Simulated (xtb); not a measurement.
Run report: AlN$_{2}$H$_{4}$F, geometry relaxation (part 1 of 4)

AlN$_{2}$H$_{4}$F, SMILES [NH2][Al]([NH2])[F], computed with GFN1-xTB (xtb 6.7.1).

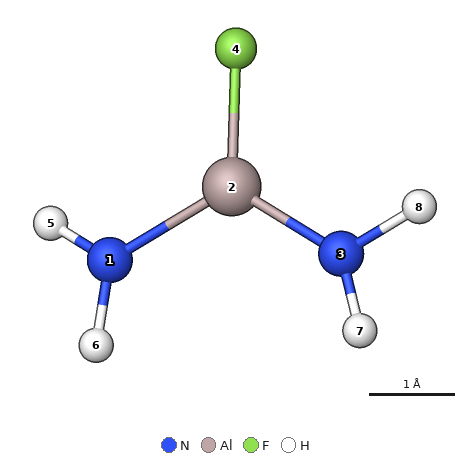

Fig. 1: The structure as given in the input (ball-and-stick view, seen at a tilt; atoms are numbered from 1 in the order of the input). Sticks mark near contacts.

Input file (start.xyz):
```
8
start
N     -0.68695000     1.43594000    -0.30376000
Al    -0.24979000    -0.28171000    -0.41045000
N      0.80628000    -1.00745000     0.69065000
F     -0.80748000    -1.17996000    -1.66349000
H     -1.40162000     1.83583000    -0.86074000
H     -0.38178000     2.10316000     0.40985000
H      1.31913000    -0.73000000     1.46535000
H      1.13536000    -2.11330000     0.60759000
```

File xtb.inp:
```
$chrg 0
$spin 0
$end
```

Hardware: 1 thread of Intel Xeon @ 2.50GHz (Skylake/Cascade Lake), 189 GiB of memory available, shared host.

Launch command:
```bash
xtb --gfn 1 --opt lax --input xtb.inp -P 1 -- start.xyz > run.log
```

The program's output:
```
* xtb version 6.7.1
   ID    Z sym.   atoms
    1    7 N      1, 3
    2   13 Al     2
    3    9 F      4
    4    1 H      5-8

           -------------------------------------------------
          |                Calculation Setup                |
           -------------------------------------------------

          program call               : xtb --gfn 1 --opt lax --input xtb.inp -P 1 -- start.xyz
          coordinate file            : start.xyz
          omp threads                :                     1

           -------------------------------------------------
          |                 G F N 1 - x T B                 |
           -------------------------------------------------

      * Hamiltonian:
        H0-scaling (s, p, d)           1.850000    2.250000    2.000000
        zeta-weighting                 0.000000
      * Dispersion:
        s8                             2.400000
        a1                             0.630000
        a2                             5.000000
        s9                             0.000000
      * Repulsion:
        kExp                           1.500000
        rExp                           1.000000
      * Coulomb:
        alpha                          2.000000
        third order                    atomic
        anisotropic                    false
      * Halogen bond correction:
        rad-scale                      1.300000
        damping                        0.440000

          ...................................................
          :                      SETUP                      :
          :.................................................:
          :  # basis functions                  30          :
          :  # atomic orbitals                  29          :
          :  # shells                           17          :
          :  # electrons                        24          :
          :  # halogen bonds                     0          :
          :  max. iterations                   250          :
          :  Hamiltonian                  GFN1-xTB          :
          :  restarted?                      false          :
          :  GBSA solvation                  false          :
          :  PC potential                    false          :
          :  electronic temp.          300.0000000     K    :
          :  accuracy                    1.0000000          :
          :  -> integral cutoff          0.2500000E+02      :
          :  -> integral neglect         0.1000000E-07      :
          :  -> SCF convergence          0.1000000E-05 Eh   :
          :  -> wf. convergence          0.2000000E-04 e    :
          :  Broyden damping             0.4000000          :
          :  net charge                          0          :
          :  unpaired electrons                  0          :
          ...................................................

 iter      E             dE          RMSdq      gap      omega  full diag
   1    -15.1589151 -0.151589E+02  0.622E+00    3.90       0.0  T
   2    -15.1763894 -0.174743E-01  0.405E+00    4.62       1.0  T
   3    -15.1727187  0.367071E-02  0.889E-01    4.17       1.0  T
   4    -15.1785963 -0.587756E-02  0.121E-01    4.48       1.0  T
   5    -15.1786544 -0.581598E-04  0.251E-02    4.45       1.4  T
   6    -15.1786559 -0.144903E-05  0.237E-03    4.45      14.9  T
   7    -15.1786559 -0.102291E-07  0.894E-04    4.45      39.6  T
   8    -15.1786559 -0.135469E-08  0.195E-04    4.45     181.1  T
   9    -15.1786559 -0.232525E-11  0.548E-05    4.45     644.9  T

   *** convergence criteria satisfied after 9 iterations ***

         #    Occupation            Energy/Eh            Energy/eV
      -------------------------------------------------------------
         1        2.0000           -0.7869900             -21.4151
       ...           ...                  ...                  ...
         6        2.0000           -0.5247588             -14.2794
         7        2.0000           -0.4926596             -13.4059
         8        2.0000           -0.4917574             -13.3814
         9        2.0000           -0.4823361             -13.1250
        10        2.0000           -0.4595136             -12.5040
        11        2.0000           -0.4085043             -11.1160
        12        2.0000           -0.3941490             -10.7253 (HOMO)
        13                         -0.2305700              -6.2741 (LUMO)
        14                         -0.1223512              -3.3293
        15                         -0.1051884              -2.8623
        16                         -0.0924746              -2.5164
        17                         -0.0705986              -1.9211
       ...                                ...                  ...
        29                          1.2178760              33.1401
      -------------------------------------------------------------
                  HL-Gap            0.1635790 Eh            4.4512 eV
             Fermi-level           -0.3123595 Eh           -8.4997 eV

 SCC (total)                   0 d,  0 h,  0 min,  0.020 sec
 SCC setup                      ...        0 min,  0.000 sec (  0.958%)
 Dispersion                     ...        0 min,  0.000 sec (  0.346%)
 classical contributions        ...        0 min,  0.000 sec (  0.133%)
 integral evaluation            ...        0 min,  0.005 sec ( 27.394%)
 iterations                     ...        0 min,  0.007 sec ( 34.473%)
 molecular gradient             ...        0 min,  0.007 sec ( 34.812%)
 printout                       ...        0 min,  0.000 sec (  1.647%)

         :::::::::::::::::::::::::::::::::::::::::::::::::::::
         ::                     SUMMARY                     ::
         :::::::::::::::::::::::::::::::::::::::::::::::::::::
         :: total energy             -15.070135827078 Eh    ::
         :: gradient norm              0.142873785017 Eh/a0 ::
         :: HOMO-LUMO gap              4.451210075297 eV    ::
         ::.................................................::
         :: SCC energy               -15.178655880256 Eh    ::
         :: -> electrostatic           0.069137242322 Eh    ::
         :: repulsion energy           0.110265288737 Eh    ::
         :: dispersion energy         -0.001745235559 Eh    ::
         :: halogen bond corr.         0.000000000000 Eh    ::
         :: add. restraining           0.000000000000 Eh    ::
         :: total charge              -0.000000000000 e     ::
         :::::::::::::::::::::::::::::::::::::::::::::::::::::

      -----------------------------------------------------------
     |                   =====================                   |
     |                        A N C O P T                        |
     |                   =====================                   |
     |               Approximate Normal Coordinate               |
     |                Rational Function Optimizer                |
      -----------------------------------------------------------
      -----------------------------------------------------------
     |                   =====================                   |
     |                        A N C O P T                        |
     |                   =====================                   |
     |               Approximate Normal Coordinate               |
     |                Rational Function Optimizer                |
      -----------------------------------------------------------

          ...................................................
          :                      SETUP                      :
          :.................................................:
          :   optimization level               lax          :
          :   max. optcycles                   200          :
          :   ANC micro-cycles                  20          :
          :   degrees of freedom                18          :
          :.................................................:
          :   RF solver                   davidson          :
          :   write xtbopt.log                true          :
          :   linear?                        false          :
          :   energy convergence         0.2000000E-04 Eh   :
          :   grad. convergence          0.2500000E-02 Eh/α :
          :   maxmium RF displ.          1.0000000          :
          :   Hlow (freq-cutoff)         0.1000000E-01      :
          :   Hmax (freq-cutoff)         5.0000000          :
          :   S6 in model hess.         20.0000000          :
          ...................................................

generating ANC from exact Hessian ...
Using Lindh-Hessian (1995)
 Shifting diagonal of input Hessian by    0.0000000000000000
 Lowest  eigenvalues of input Hessian
    0.000000    0.000000    0.000000    0.000000    0.000000    0.000000
    0.010772    0.016959    0.021165    0.037482    0.059894    0.076559
    0.094976    0.119132    0.129156    0.220128    0.239534    0.354507
 Highest eigenvalues
    0.620440    1.143080    1.264859    1.410474    1.699782    1.914392

........................................................................
.............................. CYCLE    1 ..............................
........................................................................

 iter      E             dE          RMSdq      gap      omega  full diag
   1    -15.1786559 -0.151787E+02  0.736E-06    4.45       0.0  T
   2    -15.1786559 -0.436984E-12  0.275E-06    4.45   12837.8  T
   3    -15.1786559 -0.426326E-13  0.104E-06    4.45   33878.9  T
     SCC iter.                  ...        0 min,  0.002 sec
     gradient                   ...        0 min,  0.006 sec
 * total energy  :   -15.0701358 Eh     change       -0.3299050E-10 Eh
   gradient norm :     0.1428738 Eh/α   predicted     0.0000000E+00 (-100.00%)
   displ. norm   :     0.1919431 α      lambda       -0.2037650E-01
   maximum displ.:     0.1003579 α      in ANC's #14, #8, #13, ...

........................................................................
.............................. CYCLE    2 ..............................
........................................................................

 iter      E             dE          RMSdq      gap      omega  full diag
   1    -15.1896175 -0.151896E+02  0.189E-01    4.33       0.0  T
   2    -15.1896851 -0.676208E-04  0.773E-02    4.34       1.0  T
   3    -15.1896894 -0.430810E-05  0.286E-02    4.34       1.2  T
   4    -15.1896896 -0.226262E-06  0.661E-03    4.34       5.4  T
   5    -15.1896896 -0.419960E-07  0.785E-04    4.34      45.0  T
   6    -15.1896896 -0.993477E-09  0.146E-04    4.34     242.4  T
   7    -15.1896896 -0.470894E-10  0.111E-05    4.34    3185.6  T
     SCC iter.                  ...        0 min,  0.003 sec
     gradient                   ...        0 min,  0.006 sec
 * total energy  :   -15.0849975 Eh     change       -0.1486169E-01 Eh
   gradient norm :     0.0664155 Eh/α   predicted    -0.1056360E-01 ( -28.92%)
   displ. norm   :     0.1434340 α      lambda       -0.7226325E-02
   maximum displ.:     0.0810905 α      in ANC's #14, #13, #8, ...

........................................................................
.............................. CYCLE    3 ..............................
........................................................................

 iter      E             dE          RMSdq      gap      omega  full diag
   1    -15.1985115 -0.151985E+02  0.169E-01    4.23       0.0  T
   2    -15.1985574 -0.459582E-04  0.754E-02    4.24       1.0  T
   3    -15.1985600 -0.261002E-05  0.299E-02    4.23       1.2  T
   4    -15.1985606 -0.547565E-06  0.656E-03    4.24       5.4  T
   5    -15.1985606 -0.348441E-07  0.228E-03    4.24      15.5  T
   6    -15.1985606 -0.180914E-07  0.167E-04    4.24     211.5  T
   7    -15.1985606 -0.738964E-10  0.428E-05    4.24     826.5  T
     SCC iter.                  ...        0 min,  0.003 sec
     gradient                   ...        0 min,  0.007 sec
 * total energy  :   -15.0874552 Eh     change       -0.2457724E-02 Eh
   gradient norm :     0.0386249 Eh/α   predicted    -0.3687496E-02 (  50.04%)
   displ. norm   :     0.1067634 α      lambda       -0.2135331E-02
   maximum displ.:     0.0711962 α      in ANC's #3, #10, #2, ...

........................................................................
.............................. CYCLE    4 ..............................
........................................................................

 iter      E             dE          RMSdq      gap      omega  full diag
   1    -15.1934539 -0.151935E+02  0.645E-02    4.22       0.0  T
   2    -15.1934675 -0.135982E-04  0.212E-02    4.24       1.7  T
   3    -15.1934684 -0.941076E-06  0.137E-02    4.23       2.6  T
   4    -15.1934687 -0.266725E-06  0.278E-03    4.24      12.7  T
   5    -15.1934687 -0.513982E-09  0.708E-04    4.24      50.0  T
   6    -15.1934687 -0.944247E-09  0.674E-05    4.24     524.6  T
   7    -15.1934687 -0.165841E-10  0.151E-05    4.24    2344.6  T
     SCC iter.                  ...        0 min,  0.002 sec
     gradient                   ...        0 min,  0.006 sec
 * total energy  :   -15.0886653 Eh     change       -0.1210023E-02 Eh
   gradient norm :     0.0115340 Eh/α   predicted    -0.1079835E-02 ( -10.76%)
   displ. norm   :     0.1106645 α      lambda       -0.5955419E-03
   maximum displ.:     0.0519791 α      in ANC's #2, #3, #6, ...

........................................................................
.............................. CYCLE    5 ..............................
........................................................................

 iter      E             dE          RMSdq      gap      omega  full diag
   1    -15.1915961 -0.151916E+02  0.767E-02    4.20       0.0  T
   2    -15.1916165 -0.203752E-04  0.254E-02    4.21       1.4  T
   3    -15.1916177 -0.125809E-05  0.172E-02    4.21       2.1  T
   4    -15.1916180 -0.285480E-06  0.268E-03    4.21      13.2  T
   5    -15.1916180 -0.864636E-08  0.466E-04    4.21      75.9  T
   6    -15.1916180 -0.477757E-09  0.139E-04    4.21     253.7  T
   7    -15.1916180 -0.450555E-10  0.694E-06    4.21    5097.8  T
     SCC iter.                  ...        0 min,  0.003 sec
     gradient                   ...        0 min,  0.007 sec
 * total energy  :   -15.0891559 Eh     change       -0.4906600E-03 Eh
   gradient norm :     0.0105766 Eh/α   predicted    -0.3014176E-03 ( -38.57%)
   displ. norm   :     0.2664419 α      lambda       -0.1260077E-02
   maximum displ.:     0.1535800 α      in ANC's #6, #7, #9, ...

........................................................................
.............................. CYCLE    6 ..............................
........................................................................

 iter      E             dE          RMSdq      gap      omega  full diag
   1    -15.1848981 -0.151849E+02  0.309E-01    4.08       0.0  T
   2    -15.1851918 -0.293766E-03  0.909E-02    4.07       1.0  T
   3    -15.1852158 -0.239895E-04  0.695E-02    4.07       1.0  T
   4    -15.1852209 -0.502865E-05  0.957E-03    4.08       3.7  T
   5    -15.1852210 -0.152139E-06  0.222E-03    4.07      15.9  T
   6    -15.1852210 -0.117959E-07  0.612E-04    4.08      57.7  T
   7    -15.1852210 -0.890482E-09  0.474E-05    4.08     745.8  T
   8    -15.1852210 -0.468248E-11  0.236E-06    4.08   14981.0  T
     SCC iter.                  ...        0 min,  0.003 sec
     gradient                   ...        0 min,  0.007 sec
 * total energy  :   -15.0895681 Eh     change       -0.4121400E-03 Eh
   gradient norm :     0.0286677 Eh/α   predicted    -0.6747655E-03 (  63.72%)
   displ. norm   :     0.1072293 α      lambda       -0.8745968E-03
   maximum displ.:     0.0760604 α      in ANC's #2, #4, #1, ...

........................................................................
.............................. CYCLE    7 ..............................
........................................................................
```

Cost: the xtb run behind this (8 atoms in its input) took 0.36 s of wall time on one thread of Intel Xeon at 2.5 GHz (Skylake/Cascade Lake). The machine was shared, so the time is rough.
